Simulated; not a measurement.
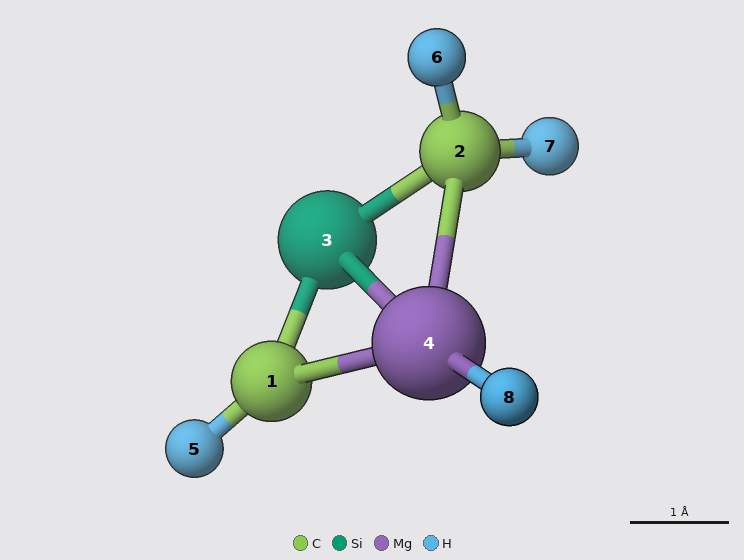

The view is orthographic, and the bar gives the scale. The geometry was computed by an optimisation with PBE0-D4/def2-TZVP. No frequency run is at hand to confirm it as a minimum.

Give an XYZ file in the frame of the picture: x to the right, y up, z towards the viewer, origin at the mean of the atomic positions.

```xyz
8
C2H4MgSi
C   -1.29  -1.13  -0.43
C    0.64   1.22  -0.35
Si  -0.71   0.31  -1.06
Mg   0.32  -0.74   1.00
H   -2.07  -1.82  -0.71
H    0.40   2.18   0.10
H    1.56   1.27  -0.94
H    1.15  -1.29   2.39
```

Run time: the PBE0-D4/def2-TZVP run behind this (8 atoms in its input) needed 53 s of wall time on 2 threads of Intel Xeon Platinum 8175M. The host was shared, so the time is rough. The program was a development build.
